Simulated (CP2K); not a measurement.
# CH4N (SMILES [CH2]N) at UPBE/def2-TZVP

Aim: the vertical doublet–quartet gap of CH4N at UPBE/def2-TZVP, from 2 runs. 

The calculation is run with CP2K 2026.2.

2 further runs of the same task are left out: 1 that didn't finish, 1 set aside as unsound or not needed.

## Step 1: The structure to begin with

CH4N has 6 atoms, charge 0, and is taken as a doublet. SMILES: `[CH2]N`. Geometry: relaxed at PBE0-D4/def2-TZVP. This is one conformer, not always the lowest.

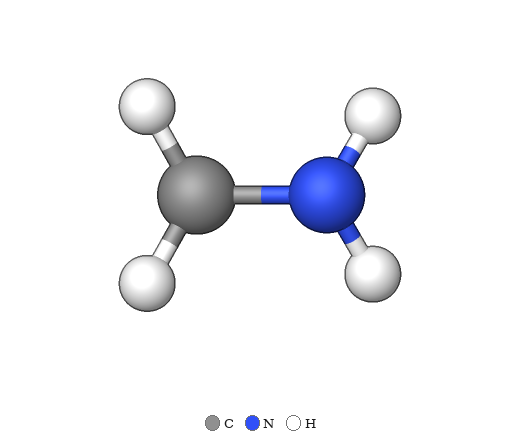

The structure, seen from a chosen angle (carbon grey, nitrogen blue, hydrogen white).

## Step 2: A single-point energy at UPBE/def2-TZVP

File calc.inp:

```
&GLOBAL
 PROJECT calc
 RUN_TYPE ENERGY
 PRINT_LEVEL MEDIUM
&END GLOBAL

&FORCE_EVAL
 METHOD QS
 &DFT
  BASIS_SET_FILE_NAME ./def2_tzvp.basis
  POTENTIAL_FILE_NAME POTENTIAL
  CHARGE 0
  MULTIPLICITY 2
  UKS T
  &QS
   METHOD GAPW
   EPS_DEFAULT 1.0E-10
  &END QS
  &MGRID
   CUTOFF 280
   REL_CUTOFF 50
   NGRIDS 4
  &END MGRID
  &POISSON
   PERIODIC NONE
   POISSON_SOLVER MULTIPOLE
  &END POISSON
  &SCF
   SCF_GUESS ATOMIC
   EPS_SCF 1.0E-06
   MAX_SCF 50
   &OT ON
    MINIMIZER DIIS
    PRECONDITIONER FULL_SINGLE_INVERSE
   &END OT
   &OUTER_SCF
    EPS_SCF 1.0E-06
    MAX_SCF 8
   &END OUTER_SCF
  &END SCF
  &XC
   &XC_FUNCTIONAL
    &GGA_X_PBE
    &END GGA_X_PBE
    &GGA_C_PBE
    &END GGA_C_PBE
   &END XC_FUNCTIONAL
  &END XC
  &PRINT
   &MOMENTS
    PERIODIC F
    REFERENCE COM
    MAX_MOMENT 1
   &END MOMENTS
   &MO_CUBES
    NLUMO 1
    NHOMO -1
    WRITE_CUBE F
   &END MO_CUBES
   &LOWDIN ON
   &END LOWDIN
   &HIRSHFELD OFF
   &END HIRSHFELD
  &END PRINT
 &END DFT
 &SUBSYS
  &CELL
   ABC [angstrom] 9.5 9.8 8
   PERIODIC NONE
  &END CELL
  &COORD
   UNIT bohr
   C     -0.6045234    -1.0797895    -0.3692525
   N      0.6961751     1.0287669     0.4801794
   H     -2.4292429    -1.4418610     0.4773448
   H      0.5200526    -2.6699940    -0.9894606
   H      2.2684272     1.4713408    -0.4996436
   H     -0.3713312     2.5705944     0.8133381
  &END COORD
  &TOPOLOGY
   &CENTER_COORDINATES
   &END CENTER_COORDINATES
  &END TOPOLOGY
  &KIND C
   BASIS_SET def2-TZVP
   POTENTIAL ALL
   LEBEDEV_GRID 194
   RADIAL_GRID 100
  &END KIND
  &KIND N
   BASIS_SET def2-TZVP
   POTENTIAL ALL
   LEBEDEV_GRID 194
   RADIAL_GRID 100
  &END KIND
  &KIND H
   BASIS_SET def2-TZVP
   POTENTIAL ALL
   LEBEDEV_GRID 194
   RADIAL_GRID 100
  &END KIND
 &END SUBSYS
&END FORCE_EVAL
```

The run is started by

```console
$ OMP_NUM_THREADS=1 cp2k.psmp calc.inp > calc.out
```

Standard output:

```text
CP2K| version string:                                       CP2K version 2026.2
[...]
 GLOBAL| Method name                                                        CP2K
[...]
 GLOBAL| Run type                                                         ENERGY
[...]
 DFT| Spin unrestricted (spin-polarized) Kohn-Sham calculation               UKS
 DFT| Multiplicity                                                             2
[...]
 DFT| Charge                                                                   0
[...]
 FUNCTIONAL| GGA_X_PBE:
[...]
 FUNCTIONAL| GGA_C_PBE:
[...]
 QS| Method:                                                                GAPW
[...]
 QS| Density cutoff [a.u.]:                                                140.0
[...]
 QS| Relative density cutoff [a.u.]:                                        25.0
[...]
                             - Atoms:                                          6
[...]
                             - Spherical basis functions:                     86
[...]
 Number of electrons:                                                          9
[...]
     1 OT DIIS     0.80E-01    1.1     0.30086628       -89.2762557321 -8.93E+01
[...]
    16 OT DIIS     0.80E-01    1.1     0.00000090       -95.1142078408 -2.69E-11
  *** SCF run converged in    16 steps ***
[...]
  Overlap energy of the core charge distribution:               0.00000274331821
  Self energy of the core charge distribution:                -82.55421919771338
  Core Hamiltonian energy:                                    -12.51476396727750
  Hartree energy:                                              30.23671441788348
  Exchange-correlation energy:                                 -5.86132738792733
[...]
                     Mulliken Population Analysis
 #  Atom  Element  Kind  Atomic population (alpha,beta) Net charge  Spin moment
       1     C        1         3.575562     2.720762    -0.296324     0.854799
       2     N        2         3.797369     3.595876    -0.393245     0.201493
       3     H        3         0.427368     0.454436     0.118196    -0.027068
       4     H        3         0.427861     0.455017     0.117122    -0.027156
       5     H        3         0.385918     0.386932     0.227150    -0.001014
       6     H        3         0.385923     0.386977     0.227100    -0.001055
 # Total charge and spin        9.000000     8.000000     0.000000     1.000000
[...]
  Dipole moment [Debye]
    X=  0.4500682E+00 Y=  0.1209120E+01 Z= -0.1064095E+00  Total=      1.2945485
[...]
 HOMO - LUMO gap [eV] :    5.945391
 ENERGY| Total FORCE_EVAL ( QS ) energy [hartree]            -95.114207840818153
[...]
```

Wall time 2.2 min (1 thread of Arm Neoverse V2, shared host); peak memory 0.53 GiB.

## Step 3: The quartet at the same level

File calc.inp:

```
&GLOBAL
  PROJECT calc
  RUN_TYPE ENERGY
  PRINT_LEVEL MEDIUM
&END GLOBAL
&FORCE_EVAL
  METHOD QUICKSTEP
  &DFT
    BASIS_SET_FILE_NAME ./def2_tzvp.basis
    POTENTIAL_FILE_NAME POTENTIAL
    MULTIPLICITY 4
    UKS T
    &QS
      METHOD GAPW
      EPS_DEFAULT 1.0E-10
    &END QS
    &MGRID
      CUTOFF 280
      REL_CUTOFF 50
      NGRIDS 4
    &END MGRID
    &POISSON
      PERIODIC NONE
      POISSON_SOLVER MULTIPOLE
    &END POISSON
    ! self-consistent field
    &SCF
      SCF_GUESS ATOMIC
      EPS_SCF 1.0E-06
      MAX_SCF 40
      &OT
        MINIMIZER CG
        PRECONDITIONER FULL_SINGLE_INVERSE
        LINESEARCH 3PNT
      &END OT
      &OUTER_SCF
        EPS_SCF 1.0E-06
        MAX_SCF 10
      &END OUTER_SCF
    &END SCF
    &XC
      &XC_FUNCTIONAL
        &GGA_X_PBE
        &END GGA_X_PBE
        &GGA_C_PBE
        &END GGA_C_PBE
      &END XC_FUNCTIONAL
    &END XC
    &PRINT
      &MOMENTS
        PERIODIC F
        REFERENCE COM
        MAX_MOMENT 1
      &END MOMENTS
      &MO_CUBES
        NLUMO 3
        NHOMO -1
        WRITE_CUBE F
      &END MO_CUBES
      &LOWDIN ON
      &END LOWDIN
      &HIRSHFELD OFF
      &END HIRSHFELD
    &END PRINT
  &END DFT
  ! atoms, cell and kinds
  &SUBSYS
    ! box in angstrom
    &CELL
      ABC 9.5 9.8 8
      PERIODIC NONE
    &END CELL
    &COORD
      UNIT bohr
      C     -0.6045234    -1.0797895    -0.3692525
      N      0.6961751     1.0287669     0.4801794
      H     -2.4292429    -1.4418610     0.4773448
      H      0.5200526    -2.6699940    -0.9894606
      H      2.2684272     1.4713408    -0.4996436
      H     -0.3713312     2.5705944     0.8133381
    &END COORD
    &TOPOLOGY
      &CENTER_COORDINATES
      &END CENTER_COORDINATES
    &END TOPOLOGY
    &KIND C
      BASIS_SET def2-TZVP
      POTENTIAL ALL
      LEBEDEV_GRID 194
      RADIAL_GRID 100
    &END KIND
    &KIND N
      BASIS_SET def2-TZVP
      POTENTIAL ALL
      LEBEDEV_GRID 194
      RADIAL_GRID 100
    &END KIND
    &KIND H
      BASIS_SET def2-TZVP
      POTENTIAL ALL
      LEBEDEV_GRID 194
      RADIAL_GRID 100
    &END KIND
  &END SUBSYS
&END FORCE_EVAL
```

The run is started by

```console
$ OMP_NUM_THREADS=1 cp2k.psmp -i calc.inp -o calc.out
```

Standard output:

```text
CP2K| version string:                                       CP2K version 2026.2
[...]
 GLOBAL| Method name                                                        CP2K
[...]
 GLOBAL| Run type                                                         ENERGY
[...]
 DFT| Spin unrestricted (spin-polarized) Kohn-Sham calculation               UKS
 DFT| Multiplicity                                                             4
[...]
 DFT| Charge                                                                   0
[...]
 FUNCTIONAL| GGA_X_PBE:
[...]
 FUNCTIONAL| GGA_C_PBE:
[...]
 QS| Method:                                                                GAPW
[...]
 QS| Density cutoff [a.u.]:                                                140.0
[...]
 QS| Relative density cutoff [a.u.]:                                        25.0
[...]
                             - Atoms:                                          6
[...]
                             - Spherical basis functions:                     86
[...]
 Number of electrons:                                                         10
[...]
     1 OT CG       0.64E-01    1.1     0.30095483       -89.1990499547 -8.92E+01
[...]
     1 OT CG       0.64E-01    2.3     0.00000076       -94.8344488431 -7.50E-12
  *** SCF run converged in     1 steps ***
[...]
  Overlap energy of the core charge distribution:               0.00000274331821
  Self energy of the core charge distribution:                -82.55421919771338
  Core Hamiltonian energy:                                    -12.43277206049057
  Hartree energy:                                              30.36345258389275
  Exchange-correlation energy:                                 -5.79215532155560
[...]
                     Mulliken Population Analysis
 #  Atom  Element  Kind  Atomic population (alpha,beta) Net charge  Spin moment
       1     C        1         3.777723     2.525330    -0.303054     1.252393
       2     N        2         3.335524     2.956524     0.707952     0.379000
       3     H        3         0.438124     0.429913     0.131962     0.008211
       4     H        3         0.437538     0.429677     0.132784     0.007861
       5     H        3         1.005188     0.329223    -0.334410     0.675965
       6     H        3         1.005902     0.329332    -0.335235     0.676570
 # Total charge and spin       10.000000     7.000000     0.000000     3.000000
[...]
  Dipole moment [Debye]
    X= -0.7041984E+00 Y= -0.2313075E+01 Z=  0.5312198E+00  Total=      2.4755613
[...]
 HOMO - LUMO gap [eV] :    1.777262
 ENERGY| Total FORCE_EVAL ( QS ) energy [hartree]            -94.834448843084004
[...]
```

It took 4.7 min on 1 thread of Arm Neoverse V2, shared host; peak memory 0.53 GiB.

## Step 4: Results

At UPBE/def2-TZVP:

```
                                        quantity         value
                           doublet: total energy  -95.11421 Eh
                          doublet: dipole moment        1.29 D
     doublet: HOMO energy (highest over α and β)      -2.96 eV
      doublet: LUMO energy (lowest over α and β)      -1.26 eV
                                   doublet: ⟨S²⟩         0.753
                           quartet: total energy  -94.83445 Eh
                          quartet: dipole moment        2.48 D
     quartet: HOMO energy (highest over α and β)      -1.18 eV
                                   quartet: ⟨S²⟩         3.755
vertical energy of the quartet above the doublet      7.613 eV
```

At this shape the quartet lies 7.61 eV (176 kcal/mol) above the doublet.
